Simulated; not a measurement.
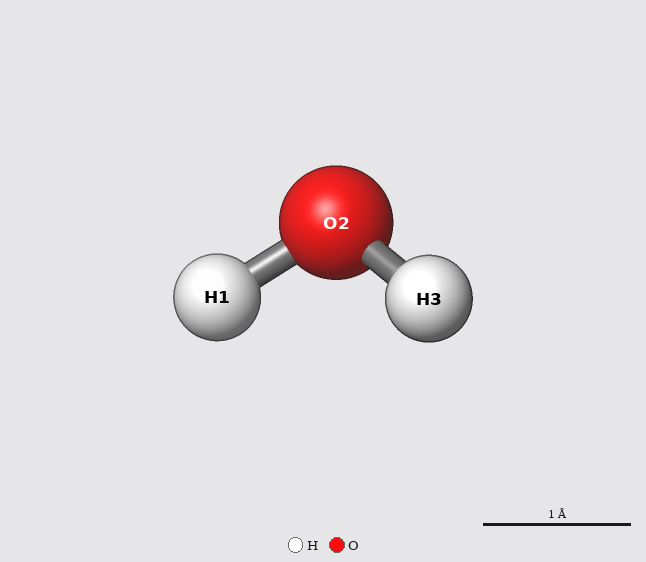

The computed structure is the end point of a PBE0-D4/def2-TZVP optimisation.

**How are the neighbours of atom 2 arranged?**

O2 has 2 neighbours (H1 at 0.96, H3 at 0.96 Å); the arrangement is bent.

The PBE0-D4/def2-TZVP relaxation behind this (3 atoms in its input) took 5 s of wall time on 4 threads of AMD EPYC. The host was shared, so the time is rough. The program was a development build.
